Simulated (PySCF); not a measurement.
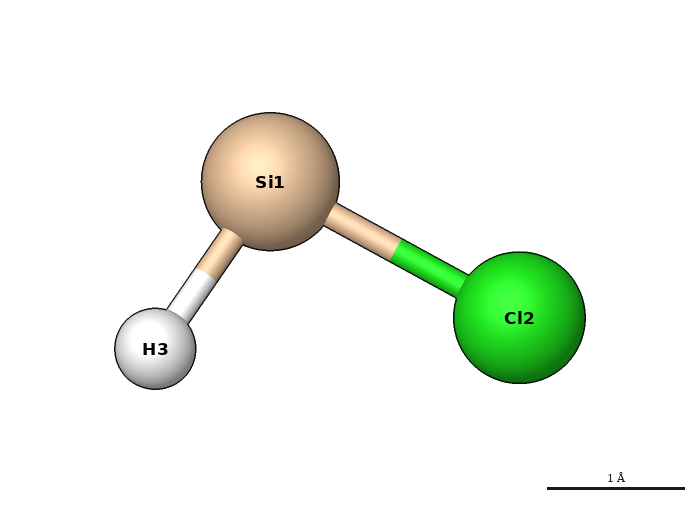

The atoms are numbered. Computed geometry: PBE0-D4/def2-TZVP optimisation. No frequency run is at hand to confirm it as a minimum.

Estimate the angles Cl2–Si1–H3.

```
     angle  degrees
Cl2–Si1–H3     94.7
```

Timing: the PBE0-D4/def2-TZVP relaxation behind this (3 atoms in its input) took 3.6 s of wall time on 4 threads of AMD EPYC 9R45. The host was shared, so the time is rough.
